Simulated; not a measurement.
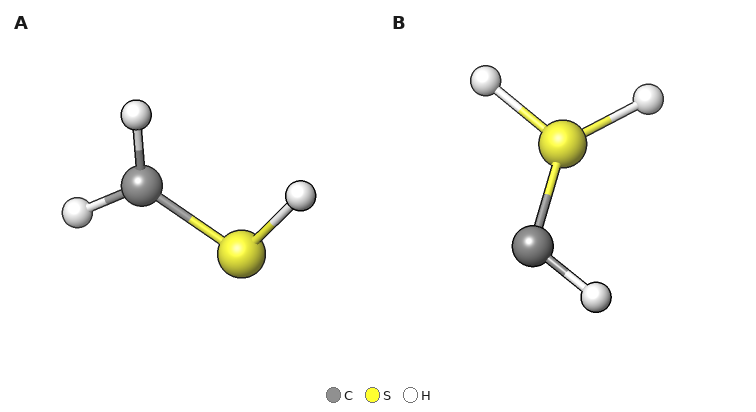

2 stationary structures of one formula. State: charge +1, singlet. Geometries: PBE0-D4/def2-TZVP. Electronic energies: RHF-CCSD(T) (frozen core)/def2-TZVPP, without zero-point energy. No frequency run is at hand to confirm each as a minimum.

**Rank them by energy, lowest first.**

A is lowest (Cs); B lies 349.3 kJ/mol above it (Cs).

Give E(B) − E(A) in kJ/mol at these levels too: B3LYP-D4/def2-TZVPP; PBE0-D4/def2-TZVPP; PBE0-D4/def2-TZVP; r2SCAN-D4/def2-TZVPP; ωB97M-V/def2-TZVPP; PBE-D4/def2-TZVPP; RHF-CCSD(T) (frozen core)/def2-TZVPP.

| level | E(B) − E(A) (kJ/mol) |
| --- | --- |
| B3LYP-D4/def2-TZVPP | +343.1 |
| PBE0-D4/def2-TZVPP | +341.3 |
| PBE0-D4/def2-TZVP | +341.7 |
| r2SCAN-D4/def2-TZVPP | +334.2 |
| ωB97M-V/def2-TZVPP | +348.0 |
| PBE-D4/def2-TZVPP | +330.5 |
| RHF-CCSD(T) (frozen core)/def2-TZVPP | +349.3 |

Run times: 14 timed runs behind this (inputs of 5 atoms) took 0.65 to 6.5 s of wall time each (median 1.5 s), on 2 threads of Arm Neoverse V1. The hosts were shared, so the times are rough. The program was a development build.
